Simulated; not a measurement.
CH₆BF: several calculations on one system

### Relaxation

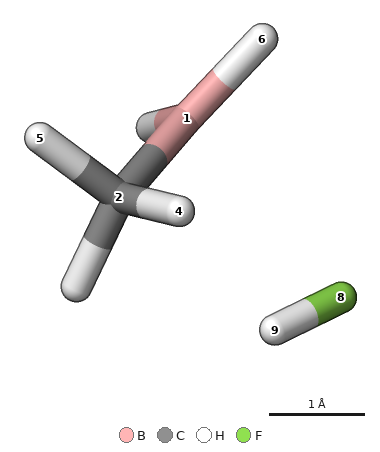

CH$_{6}$BF, before the relaxation. The picture is a stick view, seen from a free direction.

The run was meant to prepare an end point of a later path (reaction) calculation, from a guessed geometry; whether the relaxed structure still is that end point isn't judged here.

Theory: RKS B3LYP-D4/def2-SVP.

The input:
```yaml
crystal:
  periodic: [false, false, false]
  atoms:
    - { symbol: B, position_ang: [0.025827, 0.17207, 0.233333] }
    - { symbol: C, position_ang: [0.030474, 0.208431, 1.821047] }
    - { symbol: H, position_ang: [-0.911195, -0.096979, 2.308024] }
    - { symbol: H, position_ang: [0.886092, -0.32771, 2.267022] }
    - { symbol: H, position_ang: [0.174701, 1.270817, 2.101548] }
    - { symbol: H, position_ang: [1.068161, 0.145321, -0.367108] }
    - { symbol: H, position_ang: [-1.00402, 0.333318, -0.374528] }
    - { symbol: F, position_ang: [-0.217658, -2.321912, 0.462534] }
    - { symbol: H, position_ang: [-0.408883, -2.000757, 1.308229] }
basis:
  gaussian: { orbitals: def2-SVP }
hamiltonian:
  xc: b3lyp
  dispersion: d4
relax:
  f_tol: 0.03
  max_steps: 50
```

Run as
```bash
dft run input.yaml --threads 1 --pin off --max-ram 2048MiB --backend cpu --events-out ev --progress --plain --runs-dir out
```

Where does the relaxation end?

Answer. The largest move after the best rigid fit is that of F8, 0.28 Å. Largest moves by element: F 0.28 Å, H 0.20 Å, B 0.12 Å, C 0.04 Å. Near-neighbour distances that change, for instance: B1–F8 2.516 → 2.159 Å, B1–C2 1.588 → 1.575 Å, F8–H9 0.925 → 0.930 Å, B1–H6 1.203 → 1.208 Å. After 6 accepted moves (7 points after the start) the energy has fallen by 4.00 kJ/mol. The largest force component goes from 0.43 to 0.012 eV/Å. The line search rejected the trial step at point 4 of the run, counted from 0.

The structure at the end:

```xyz
9

B     0.0198    0.0588    0.2852
C     0.0467    0.2362    1.8504
H    -0.8866   -0.0422    2.3713
H     0.9070   -0.2335    2.3559
H     0.1591    1.3269    2.0175
H     1.0581    0.0422   -0.3312
H    -1.0060    0.2613   -0.3205
F    -0.2125   -2.0879    0.3173
H    -0.4420   -2.1792    1.2142
```

After the run, drawn alike:

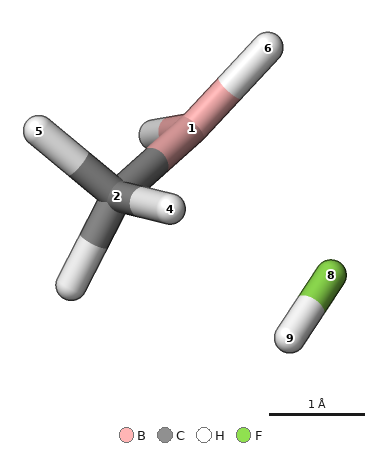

Limits of the set-up: the start holds two separate molecules, 2.2 Å apart at their closest, whose relative position is a soft coordinate.

### Relaxation

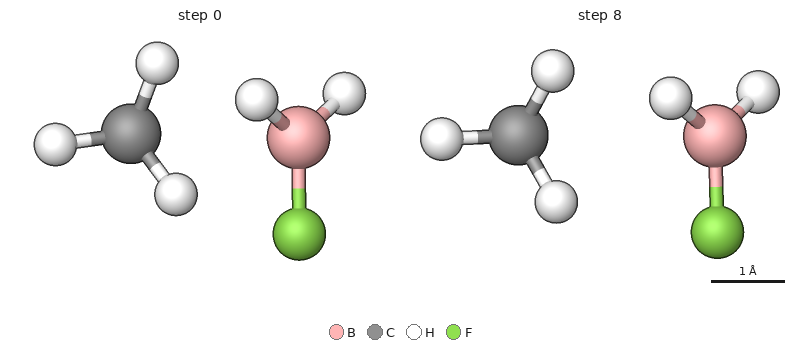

The structure of CH$_{6}$BF before (left) and after (right) a relaxation, at one scale.

The picture is a ball-and-stick view, seen at a tilt.

The run was meant to prepare an end point of a later path (reaction) calculation, from a guessed geometry; whether the relaxed structure still is that end point isn't judged here.

Level of theory: RKS B3LYP-D4/def2-SVP.

Input
```yaml
crystal:
  periodic: [false, false, false]
  atoms:
    - { symbol: B, position_ang: [-0.03603, -0.352682, -0.46694] }
    - { symbol: C, position_ang: [-0.038954, -0.200772, 2.335086] }
    - { symbol: H, position_ang: [-0.961081, -0.113722, 2.926942] }
    - { symbol: H, position_ang: [0.815665, -0.379885, 3.003369] }
    - { symbol: H, position_ang: [0.12785, 0.740002, 1.78942] }
    - { symbol: H, position_ang: [1.082104, 0.095367, -0.538452] }
    - { symbol: H, position_ang: [-1.038206, 0.316088, -0.533124] }
    - { symbol: F, position_ang: [-0.172478, -1.667888, -0.397964] }
    - { symbol: H, position_ang: [-0.13537, -1.053908, 1.641762] }
basis:
  gaussian: { orbitals: def2-SVP }
hamiltonian:
  xc: b3lyp
  dispersion: d4
relax:
  f_tol: 0.03
  max_steps: 50
```

Command:
```bash
dft run input.yaml --threads 1 --pin off --max-ram 2048MiB --backend cpu --events-out ev --progress --plain --runs-dir out
```

> Summarise the run.

The atom that moves furthest after the best rigid fit is H9 (0.34 Å). By element the largest moves are H 0.34 Å, F 0.30 Å, B 0.28 Å, C 0.21 Å. After 6 accepted moves (8 points after the start) the energy has fallen by 9.29 kJ/mol. The largest force component goes from 0.4 to 0.0037 eV/Å. The line search rejected the trial steps at points 2, 6 of the run, counted from 0.

### Path

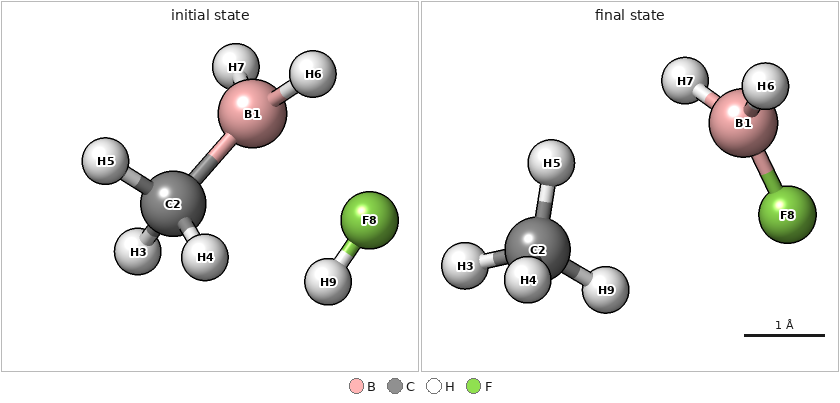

The two relaxed end points of a path for CH₆BF. The picture is a ball-and-stick view, seen at a tilt.

The calculation used RKS B3LYP-D4/def2-SVP.

Run with 5 movable images; climbing image; force threshold 0.05 eV/Å; iteration limit 60.

Start:
```xyz
9

B     0.0192    0.0585    0.2850
C     0.0466    0.2365    1.8501
H    -0.8863   -0.0424    2.3716
H     0.9075   -0.2323    2.3555
H     0.1582    1.3274    2.0169
H     1.0573    0.0426   -0.3317
H    -1.0070    0.2600   -0.3203
F    -0.2114   -2.0883    0.3180
H    -0.4405   -2.1795    1.2150
```

End:
```xyz
9

B    -0.0541   -0.4383   -0.7364
C    -0.0241   -0.1351    2.5402
H    -0.9363    0.0694    3.1181
H     0.8397   -0.1854    3.2178
H     0.1339    0.6771    1.8150
H     1.0672    0.0027   -0.8050
H    -1.0550    0.2345   -0.7829
F    -0.1959   -1.7469   -0.6239
H    -0.1319   -1.0955    2.0171
```

Question: Predict the minimum-energy path and its barrier.

Answer: Forward barrier 13.9 kcal/mol, backward barrier 50.6 kcal/mol, with image 2 at the top; the reaction energy is −36.6 kcal/mol. Breaking: B1–C2 (1.58 → 1.73 at the top → 3.29 Å), F8–H9 (0.93 → 1.14 at the top → 2.72 Å). Forming: B1–F8 (2.16 → 1.65 at the top → 1.32 Å), C2–H9 (2.55 → 1.42 at the top → 1.10 Å). The band converged in 20 iterations. The largest component of the band force went from 6.2 to 0.043 eV/Å. The climbing image converged on the top of the path. Its vibrational analysis gives one imaginary mode (1163i cm⁻¹), as a transition state must have.

Energies of the converged images:

```csv
image,path (Å),E (kcal/mol)
0,0.00,0.0
1,0.60,2.4
2,1.19,13.9
3,1.78,-14.8
4,2.37,-31.6
5,2.96,-35.9
6,3.55,-36.6
```

The geometry at the top of the path:

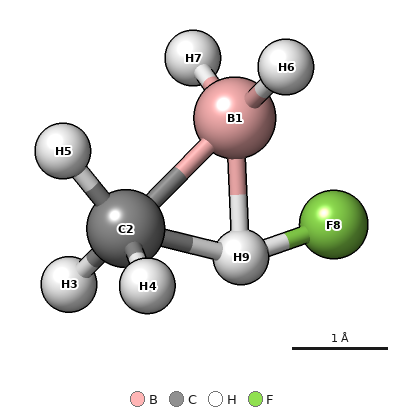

Cost: 2.6 min on 1 thread of Arm Neoverse V2, on a shared host, peak memory 0.13 GiB.
